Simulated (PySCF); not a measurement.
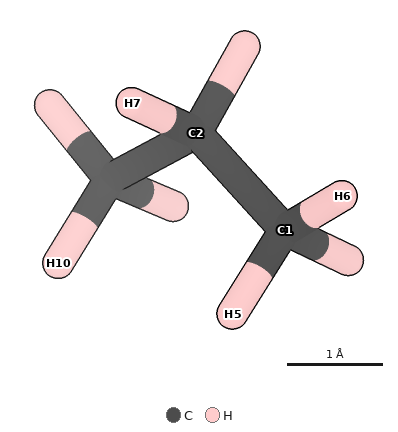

The starting structure (stick view, seen at a tilt; atoms are numbered from 1 in the order of the input). Bond lengths as drawn: C–C 1.48 to 1.55 Å and C–H 1.06 to 1.12 Å.

Geometry relaxation of C₃H₈ (charge +1) (part 1 of 3)

C₃H₈, charge +1, multiplicity 2, computed with HF/6-31G*, UHF (PySCF 2.14.0).

The atoms were displaced at random from an optimised geometry. The geometry is that of the parent species in another charge or spin state. Figures and captions count atoms from 1; the log counts them from 0 in places.

### Input (job.py)
```python
import numpy
from pyscf import gto, symm
from pyscf.hessian import thermo
from pyscf.geomopt.geometric_solver import kernel as optimise

mol = gto.M(
    atom='mol.xyz',
    spin=1,
    basis='6-31g*',
    verbose=3,
    max_memory=1860,
    charge=1,
)

myscf = mol.UHF()
myscf.conv_tol = 1e-10
myscf = myscf.newton()
converged, mol_eq = optimise(myscf, maxsteps=80)
print('converged:', converged)
print(mol_eq.tostring())

myscf.reset(mol_eq)
mol = mol_eq
myscf.kernel()
etot = myscf.e_tot
print(f'total energy: {etot:.8f} hartree')
hess = myscf.Hessian().kernel()
modes = thermo.harmonic_analysis(mol, hess)
print('frequencies (1/cm)', numpy.round(modes['freq_wavenumber'], 1))
symm.geom.TOLERANCE = 1e-3  # for the symmetry number
th = thermo.thermo(myscf, modes['freq_au'], 298.15, 101325)
thermo.dump_thermo(mol, th)
```

### File mol.xyz
```
11

C     -0.841896     0.736653    -0.644797
C     -0.152450     0.182420     0.541087
C      0.952828    -0.850981     0.223080
H     -1.333005    -0.086801    -1.179397
H     -0.123552     1.217967    -1.328446
H     -1.584255     1.478502    -0.396708
H      0.352319     1.023081     1.077475
H     -0.841642    -0.251677     1.266563
H      1.397665    -1.234032     1.110011
H      1.669840    -0.452148    -0.468767
H      0.455294    -1.702867    -0.279573
```

Hardware: 1 thread of AMD EPYC (Zen 4), 64 GiB of memory available, shared host.

Launched with:
```bash
OMP_NUM_THREADS=1 python job.py
```

### Output
```
#|     Arguments passed to driver run_optimizer():      |#
customengine              <pyscf.geomopt.geometric_solver.PySCFEngine object>
maxiter                   80
----------------------------------------------------------
Custom engine selected.
Bonds will be generated from interatomic distances less than 1.20 times sum of covalent radii
33 internal coordinates being used (instead of 33 Cartesians)
Internal coordinate system (atoms numbered from 1):
Distance 1-2
Distance 1-4
Distance 1-5
Distance 1-6
Distance 2-3
Distance 2-7
Distance 2-8
Distance 3-9
Distance 3-10
Distance 3-11
Angle 2-1-4
Angle 2-1-5
Angle 2-1-6
Angle 4-1-5
Angle 4-1-6
Angle 5-1-6
Angle 1-2-3
Angle 1-2-7
Angle 1-2-8
Angle 3-2-7
Angle 3-2-8
Angle 7-2-8
Angle 2-3-9
Angle 2-3-10
Angle 2-3-11
Angle 9-3-10
Angle 9-3-11
Angle 10-3-11
Dihedral 4-1-2-3
Dihedral 4-1-2-7
Dihedral 4-1-2-8
Dihedral 5-1-2-3
Dihedral 5-1-2-7
Dihedral 5-1-2-8
Dihedral 6-1-2-3
Dihedral 6-1-2-7
Dihedral 6-1-2-8
Dihedral 1-2-3-9
Dihedral 1-2-3-10
Dihedral 1-2-3-11
Dihedral 7-2-3-9
Dihedral 7-2-3-10
Dihedral 7-2-3-11
Dihedral 8-2-3-9
Dihedral 8-2-3-10
Dihedral 8-2-3-11
Translation-X 1-11
Translation-Y 1-11
Translation-Z 1-11
Rotation-A 1-11
Rotation-B 1-11
Rotation-C 1-11
<class 'geometric.internal.Distance'> : 10
<class 'geometric.internal.Angle'> : 18
<class 'geometric.internal.Dihedral'> : 18
<class 'geometric.internal.TranslationX'> : 1
<class 'geometric.internal.TranslationY'> : 1
<class 'geometric.internal.TranslationZ'> : 1
<class 'geometric.internal.RotationA'> : 1
<class 'geometric.internal.RotationB'> : 1
<class 'geometric.internal.RotationC'> : 1
> ===== Optimization Info: ====
> Job type: Energy minimization
> Maximum number of optimization cycles: 80
> Initial / maximum trust radius (Angstrom): 0.100 / 0.300
> Convergence Criteria:
> Will converge when all 5 criteria are reached:
>  |Delta-E| < 1.00e-06
>  RMS-Grad  < 3.00e-04
>  Max-Grad  < 4.50e-04
>  RMS-Disp  < 1.20e-03
>  Max-Disp  < 1.80e-03
> === End Optimization Info ===

Geometry optimization cycle 1
Cartesian coordinates (Angstrom)
 Atom        New coordinates             dX        dY        dZ
   C  -0.841896   0.736653  -0.644797    0.000000  0.000000  0.000000
   C  -0.152450   0.182420   0.541087    0.000000 -0.000000 -0.000000
   C   0.952828  -0.850981   0.223080    0.000000  0.000000  0.000000
   H  -1.333005  -0.086801  -1.179397    0.000000  0.000000  0.000000
   H  -0.123552   1.217967  -1.328446    0.000000  0.000000  0.000000
   H  -1.584255   1.478502  -0.396708    0.000000  0.000000  0.000000
   H   0.352319   1.023081   1.077475    0.000000  0.000000  0.000000
   H  -0.841642  -0.251677   1.266563    0.000000  0.000000  0.000000
   H   1.397665  -1.234032   1.110011    0.000000  0.000000 -0.000000
   H   1.669840  -0.452148  -0.468767    0.000000  0.000000  0.000000
   H   0.455294  -1.702867  -0.279573    0.000000  0.000000  0.000000

WARN: Mole.unit (angstrom) is changed to Bohr

WARN: HOMO -0.344490572177355 >= LUMO -0.344490572177355

converged SCF energy = -117.850073416512  <S^2> = 0.76327495  2S+1 = 2.0132312
--------------- SecondOrderUHF_Scanner gradients ---------------
         x                y                z
0 C    -0.0226204835     0.0123767240     0.0283473764
1 C     0.1120677482    -0.0466612364    -0.0189605726
2 C    -0.0835149086     0.0532318225     0.0162288758
3 H     0.0047610985    -0.0091446722    -0.0019238375
4 H     0.0088683484     0.0050699150    -0.0072470177
5 H     0.0091717256    -0.0025378927    -0.0081536351
6 H    -0.0375633652     0.0133111337     0.0033221264
7 H    -0.0035318038     0.0067178752     0.0099988361
8 H    -0.0074082745    -0.0050845506    -0.0125135599
9 H    -0.0048010332    -0.0096985035    -0.0034733615
10 H     0.0245709480    -0.0175806149    -0.0056252304
----------------------------------------------
cycle 1: E = -117.850073417  dE = -117.85  norm(grad) = 0.173574
Step    0 : Gradient = 5.233e-02/1.229e-01 (rms/max) Energy = -117.8500734165
Hessian Eigenvalues: 2.30000e-02 2.30000e-02 4.83076e-02 ... 3.61862e-01 3.68246e-01 3.80502e-01

Geometry optimization cycle 2
Cartesian coordinates (Angstrom)
 Atom        New coordinates             dX        dY        dZ
   C  -0.884942   0.744627  -0.686057   -0.043046  0.007974 -0.041260
   C  -0.202149   0.176449   0.508979   -0.049699 -0.005971 -0.032108
   C   1.047864  -0.878603   0.254452    0.095036 -0.027622  0.031372
   H  -1.446479  -0.017554  -1.225501   -0.113474  0.069247 -0.046104
   H  -0.189354   1.215084  -1.371690   -0.065802 -0.002883 -0.043244
   H  -1.606358   1.498909  -0.365415   -0.022103  0.020407  0.031293
   H   0.473729   0.898269   1.047239    0.121410 -0.124812 -0.030236
   H  -0.889004  -0.275250   1.212510   -0.047362 -0.023573 -0.054053
   H   1.459893  -1.229391   1.187644    0.062228  0.004641  0.077633
   H   1.783135  -0.447290  -0.407583    0.113295  0.004858  0.061184
   H   0.404809  -1.625133  -0.234051   -0.050485  0.077734  0.045522
converged SCF energy = -117.884749020657  <S^2> = 0.76071456  2S+1 = 2.010686
--------------- SecondOrderUHF_Scanner gradients ---------------
         x                y                z
0 C    -0.0064818859     0.0054411497     0.0155297352
1 C     0.0416607843    -0.0411785125    -0.0239250395
2 C    -0.0342132953     0.0303012737     0.0096895377
3 H     0.0000660754    -0.0022797742    -0.0028792847
4 H     0.0011124836    -0.0003297440    -0.0008664404
5 H    -0.0019910117     0.0021762199    -0.0042361529
6 H    -0.0036647250     0.0151739980     0.0099979497
7 H    -0.0047083655     0.0065392185     0.0030465599
8 H     0.0025533965    -0.0047766878    -0.0007969932
9 H     0.0029714976    -0.0035837614    -0.0023827098
10 H     0.0026950459    -0.0074833798    -0.0031771622
----------------------------------------------
cycle 2: E = -117.884749021  dE = -0.0346756  norm(grad) = 0.0842013
Step    1 : Displace = 1.044e-01/1.767e-01 (rms/max) Trust = 1.000e-01 (=) Grad = 2.539e-02/6.327e-02 (rms/max) E (change) = -117.8847490207 (-3.468e-02) Quality = 1.140
Hessian Eigenvalues: 2.29978e-02 2.30017e-02 4.88870e-02 ... 3.63930e-01 3.69695e-01 3.85262e-01

Geometry optimization cycle 3
Cartesian coordinates (Angstrom)
 Atom        New coordinates             dX        dY        dZ
   C  -0.888644   0.743548  -0.712888   -0.003703 -0.001079 -0.026832
   C  -0.248311   0.193766   0.517031   -0.046163  0.017317  0.008052
   C   1.087810  -0.898983   0.254253    0.039946 -0.020380 -0.000199
   H  -1.483183   0.000462  -1.227782   -0.036704  0.018016 -0.002281
   H  -0.191883   1.198204  -1.401423   -0.002529 -0.016880 -0.029733
   H  -1.575813   1.505704  -0.346495    0.030545  0.006795  0.018920
   H   0.509150   0.809434   1.015911    0.035420 -0.088835 -0.031328
   H  -0.897230  -0.305167   1.215747   -0.008226 -0.029917  0.003237
   H   1.465035  -1.200820   1.216032    0.005142  0.028572  0.028388
   H   1.792658  -0.407729  -0.392699    0.009523  0.039561  0.014884
   H   0.381558  -1.578302  -0.217159   -0.023252  0.046831  0.016892
converged SCF energy = -117.893529809916  <S^2> = 0.76101842  2S+1 = 2.0109882
--------------- SecondOrderUHF_Scanner gradients ---------------
         x                y                z
0 C    -0.0020099799     0.0046506021    -0.0011493687
1 C     0.0106506496    -0.0249223323    -0.0115603202
2 C    -0.0088772363     0.0185555495     0.0076453577
3 H     0.0012570544     0.0007559877    -0.0001021628
4 H    -0.0012527829    -0.0010604596    -0.0008962122
5 H     0.0006795093    -0.0017412550     0.0013935733
6 H     0.0040430045    -0.0018544401     0.0020242891
7 H     0.0001587943     0.0037157171     0.0016567729
8 H     0.0007765319    -0.0006729013     0.0005255248
9 H     0.0007368126     0.0000032705     0.0000895449
10 H    -0.0061623576     0.0025702615     0.0003730011
----------------------------------------------
cycle 3: E = -117.89352981  dE = -0.00878079  norm(grad) = 0.0384046
Step    2 : Displace = 4.961e-02/1.006e-01 (rms/max) Trust = 1.414e-01 (+) Grad = 1.158e-02/2.947e-02 (rms/max) E (change) = -117.8935298099 (-8.781e-03) Quality = 1.170
Hessian Eigenvalues: 2.29363e-02 2.30011e-02 4.47425e-02 ... 3.64316e-01 3.69732e-01 3.84667e-01

Geometry optimization cycle 4
Cartesian coordinates (Angstrom)
 Atom        New coordinates             dX        dY        dZ
   C  -0.894902   0.748867  -0.711368   -0.006258  0.005319  0.001521
   C  -0.281647   0.234089   0.544502   -0.033336  0.040323  0.027471
   C   1.107354  -0.932982   0.237273    0.019544 -0.033998 -0.016981
   H  -1.497260   0.005060  -1.213771   -0.014077  0.004598  0.014011
   H  -0.178983   1.186372  -1.388796    0.012899 -0.011832  0.012627
   H  -1.576574   1.529565  -0.367345   -0.000761  0.023861 -0.020850
   H   0.490556   0.825271   1.017972   -0.018593  0.015837  0.002061
   H  -0.917919  -0.299427   1.227100   -0.020689  0.005740  0.011353
   H   1.482974  -1.206118   1.206958    0.017939 -0.005298 -0.009074
   H   1.796580  -0.410959  -0.399803    0.003922 -0.003230 -0.007104
   H   0.420967  -1.619621  -0.232193    0.039409 -0.041319 -0.015035
converged SCF energy = -117.898170478468  <S^2> = 0.76061757  2S+1 = 2.0105895
--------------- SecondOrderUHF_Scanner gradients ---------------
         x                y                z
0 C    -0.0007243022     0.0035035086    -0.0048167975
1 C     0.0024024289    -0.0140967831    -0.0027282793
2 C    -0.0039930332     0.0139489954     0.0050699389
3 H     0.0004111165     0.0010981864     0.0006060898
4 H    -0.0009270626    -0.0012552692     0.0008089722
5 H     0.0003345233    -0.0016488693     0.0017596748
6 H     0.0032378834    -0.0065189322    -0.0025783814
7 H    -0.0004160569     0.0035033756     0.0001299215
8 H     0.0017979182    -0.0007390018    -0.0009720645
9 H     0.0011733470    -0.0016252354     0.0011681010
10 H    -0.0032967625     0.0038300250     0.0015528245
----------------------------------------------
cycle 4: E = -117.898170478  dE = -0.00464067  norm(grad) = 0.0245981
Step    3 : Displace = 3.362e-02/5.973e-02 (rms/max) Trust = 2.000e-01 (+) Grad = 7.417e-03/1.537e-02 (rms/max) E (change) = -117.8981704785 (-4.641e-03) Quality = 1.603
Hessian Eigenvalues: 2.12844e-02 2.30013e-02 2.43001e-02 ... 3.64171e-01 3.70263e-01 3.85444e-01

Geometry optimization cycle 5
Cartesian coordinates (Angstrom)
 Atom        New coordinates             dX        dY        dZ
   C  -0.884696   0.751773  -0.693543    0.010206  0.002905  0.017824
   C  -0.316455   0.341460   0.611428   -0.034808  0.107371  0.066925
   C   1.124299  -1.024679   0.180424    0.016945 -0.091698 -0.056849
   H  -1.462511  -0.026257  -1.171871    0.034749 -0.031318  0.041900
   H  -0.152496   1.180994  -1.360094    0.026487 -0.005378  0.028703
   H  -1.592324   1.547280  -0.425631   -0.015750  0.017716 -0.058286
   H   0.440031   0.937261   1.076486   -0.050526  0.111990  0.058514
   H  -0.913163  -0.291741   1.243755    0.004756  0.007686  0.016655
   H   1.471518  -1.215645   1.180468   -0.011457 -0.009527 -0.026490
   H   1.762588  -0.410426  -0.428075   -0.033992  0.000533 -0.028271
   H   0.474356  -1.729903  -0.292818    0.053389 -0.110282 -0.060625
converged SCF energy = -117.903004434494  <S^2> = 0.75842256  2S+1 = 2.0084049
--------------- SecondOrderUHF_Scanner gradients ---------------
         x                y                z
0 C     0.0034090350    -0.0054088595    -0.0055944490
1 C    -0.0040947419     0.0108762396     0.0103910210
2 C     0.0002365763    -0.0073871315    -0.0050220093
3 H    -0.0012925541     0.0011721859     0.0004108432
4 H    -0.0002508789    -0.0002203632     0.0014566170
5 H    -0.0006634812     0.0000530413     0.0019311952
6 H     0.0014712106    -0.0076886117    -0.0053909929
7 H    -0.0009698895    -0.0013275249    -0.0034121514
8 H     0.0015537008     0.0033486569     0.0004799122
9 H     0.0008949350     0.0018595423     0.0026451688
10 H    -0.0002939120     0.0047228248     0.0021048452
----------------------------------------------
cycle 5: E = -117.903004434  dE = -0.00483396  norm(grad) = 0.0236917
Step    4 : Displace = 8.498e-02/1.372e-01 (rms/max) Trust = 2.828e-01 (+) Grad = 7.143e-03/1.559e-02 (rms/max) E (change) = -117.9030044345 (-4.834e-03) Quality = 0.976
Hessian Eigenvalues: 2.27850e-02 2.30014e-02 2.83998e-02 ... 3.64206e-01 3.70169e-01 3.85412e-01

Geometry optimization cycle 6
Cartesian coordinates (Angstrom)
 Atom        New coordinates             dX        dY        dZ
   C  -0.889575   0.763247  -0.691902   -0.004879  0.011475  0.001642
   C  -0.310553   0.342079   0.605243    0.005902  0.000619 -0.006185
   C   1.122059  -1.024056   0.186780   -0.002240  0.000623  0.006356
   H  -1.448203  -0.026202  -1.175880    0.014308  0.000055 -0.004009
   H  -0.165361   1.205266  -1.361525   -0.012865  0.024272 -0.001431
   H  -1.611265   1.547060  -0.432566   -0.018941 -0.000221 -0.006935
   H   0.421136   0.970029   1.089418   -0.018894  0.032768  0.012932
   H  -0.900900  -0.286309   1.250038    0.012263  0.005431  0.006283
   H   1.473989  -1.240318   1.179577    0.002472 -0.024673 -0.000891
   H   1.771864  -0.440082  -0.438999    0.009276 -0.029656 -0.010925
   H   0.487955  -1.750595  -0.289656    0.013600 -0.020693  0.003162
converged SCF energy = -117.903984373833  <S^2> = 0.75781993  2S+1 = 2.0078047
--------------- SecondOrderUHF_Scanner gradients ---------------
         x                y                z
0 C     0.0018990231    -0.0013136593    -0.0012290296
1 C    -0.0060377891     0.0013543362     0.0021423015
2 C     0.0008452115     0.0017305181     0.0002813971
3 H    -0.0007640923     0.0003015540     0.0006298533
4 H    -0.0002813928     0.0002714702     0.0001650083
5 H    -0.0007623203     0.0003827505    -0.0001942425
6 H     0.0034257762    -0.0015724633    -0.0006098393
7 H    -0.0009390674     0.0001811331    -0.0010096338
8 H     0.0016271637    -0.0002092532    -0.0008081250
9 H     0.0012287059    -0.0011159288     0.0007175168
10 H    -0.0002412184    -0.0000104576    -0.0000852068
----------------------------------------------
cycle 6: E = -117.903984374  dE = -0.000979939  norm(grad) = 0.00887247
Step    5 : Displace = 2.296e-02/4.017e-02 (rms/max) Trust = 3.000e-01 (+) Grad = 2.675e-03/6.548e-03 (rms/max) E (change) = -117.9039843738 (-9.799e-04) Quality = 1.179
Hessian Eigenvalues: 2.26821e-02 2.30001e-02 2.94416e-02 ... 3.69213e-01 3.73987e-01 3.86473e-01

Geometry optimization cycle 7
Cartesian coordinates (Angstrom)
 Atom        New coordinates             dX        dY        dZ
   C  -0.886982   0.765093  -0.690026    0.002593  0.001846  0.001876
   C  -0.299732   0.346365   0.603447    0.010821  0.004286 -0.001795
   C   1.118687  -1.033021   0.183430   -0.003372 -0.008965 -0.003351
   H  -1.427737  -0.031892  -1.182754    0.020466 -0.005690 -0.006874
   H  -0.166089   1.218657  -1.356122   -0.000728  0.013391  0.005403
   H  -1.618315   1.538073  -0.430256   -0.007050 -0.008987  0.002310
   H   0.405036   0.997689   1.096470   -0.016100  0.027660  0.007052
   H  -0.879034  -0.287489   1.253741    0.021866 -0.001180  0.003703
   H   1.460470  -1.243670   1.181342   -0.013519 -0.003352  0.001765
   H   1.760006  -0.446472  -0.449463   -0.011858 -0.006390 -0.010464
   H   0.484836  -1.763214  -0.289281   -0.003119 -0.012619  0.000375
converged SCF energy = -117.904314961316  <S^2> = 0.75760614  2S+1 = 2.0075917
--------------- SecondOrderUHF_Scanner gradients ---------------
         x                y                z
0 C     0.0004369385     0.0003053581     0.0009225967
1 C    -0.0033625107     0.0001331700    -0.0008536535
2 C     0.0023564029     0.0008415762     0.0004227971
3 H    -0.0003334462    -0.0001724425     0.0001540984
4 H    -0.0000810019    -0.0000468482     0.0001044612
5 H    -0.0002818268     0.0001951733    -0.0005485928
6 H     0.0014015015    -0.0001848260     0.0004617279
7 H    -0.0005529642     0.0006059171    -0.0000265552
8 H     0.0004423466    -0.0006174925    -0.0000672748
9 H     0.0004483167    -0.0005408033    -0.0002888539
10 H    -0.0004737565    -0.0005187821    -0.0002807511
----------------------------------------------
cycle 7: E = -117.904314961  dE = -0.000330587  norm(grad) = 0.00498465
Step    6 : Displace = 1.738e-02/3.290e-02 (rms/max) Trust = 3.000e-01 (=) Grad = 1.503e-03/3.472e-03 (rms/max) E (change) = -117.9043149613 (-3.306e-04) Quality = 1.340
Hessian Eigenvalues: 2.20182e-02 2.29993e-02 2.94277e-02 ... 3.65447e-01 3.70566e-01 3.86119e-01

Geometry optimization cycle 8
Cartesian coordinates (Angstrom)
 Atom        New coordinates             dX        dY        dZ
   C  -0.882769   0.763881  -0.690540    0.004214 -0.001212 -0.000513
   C  -0.289058   0.345988   0.601433    0.010675 -0.000377 -0.002015
   C   1.110604  -1.035488   0.182520   -0.008083 -0.002467 -0.000910
   H  -1.412783  -0.035586  -1.190276    0.014954 -0.003694 -0.007521
   H  -0.166411   1.228293  -1.354678   -0.000322  0.009636  0.001444
   H  -1.619929   1.527410  -0.422427   -0.001614 -0.010663  0.007829
   H   0.398953   1.012064   1.096934   -0.006083  0.014375  0.000464
   H  -0.861258  -0.292129   1.254457    0.017776 -0.004639  0.000716
   H   1.448406  -1.240283   1.182713   -0.012064  0.003387  0.001371
   H   1.748069  -0.447172  -0.452293   -0.011937 -0.000700 -0.002830
   H   0.477322  -1.766860  -0.287315   -0.007515 -0.003646  0.001966
converged SCF energy = -117.904431399575  <S^2> = 0.75760988  2S+1 = 2.0075955
--------------- SecondOrderUHF_Scanner gradients ---------------
         x                y                z
0 C    -0.0006252882     0.0008499031     0.0009383373
1 C    -0.0011108741    -0.0003238258    -0.0011401163
2 C     0.0021123448    -0.0002625918     0.0001203389
3 H     0.0000813129    -0.0001082261    -0.0001343006
4 H     0.0000794044    -0.0002017989    -0.0001669459
5 H     0.0001717530    -0.0000915868    -0.0002316133
6 H     0.0001065372     0.0002569344     0.0005179544
7 H    -0.0001854334     0.0004608210     0.0003597989
8 H    -0.0001877007    -0.0003190974     0.0000138701
9 H    -0.0001462830    -0.0001692939    -0.0002569285
10 H    -0.0002957730    -0.0000912378    -0.0000203951
```

The PySCF run behind this (11 atoms in its input) took 43 s (wall time) on one thread of AMD EPYC 9R14 (Zen 4). The machine was shared with other jobs.
